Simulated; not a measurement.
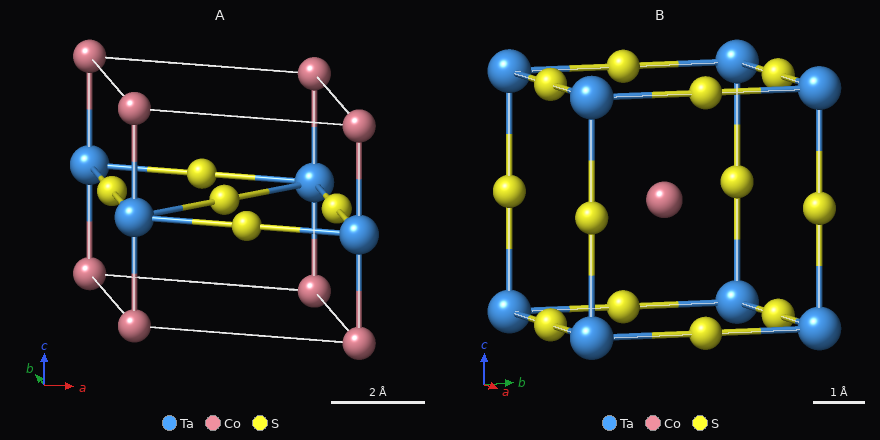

Two structures of TaCoS3, each relaxed to rest (conventional cells in solid outline, small ones repeated, not to one scale). Method: DFT PBE, scalar-relativistic, plane waves, PAW, with collinear spins.

### What are the two structures?

A: 5 atoms a cell on a primitive hexagonal lattice, P6/mmm. B: cubic perovskite, Pm-3m.

### What is the energy order of the two?

B is lower, by 504 meV/atom at this level of theory (energies at zero smearing). Volumes: A 22.4, B 21.8 Å³/atom.

One or both may be structure types tried for this composition rather than known phases.

Of two timed runs behind this (PBE cell relaxation; inputs of 5 atoms), the shorter took 22 s of wall time and the longer 57 s, on one thread of AMD EPYC 9R45 (Zen 5). The hosts were shared, and the program was a development build.
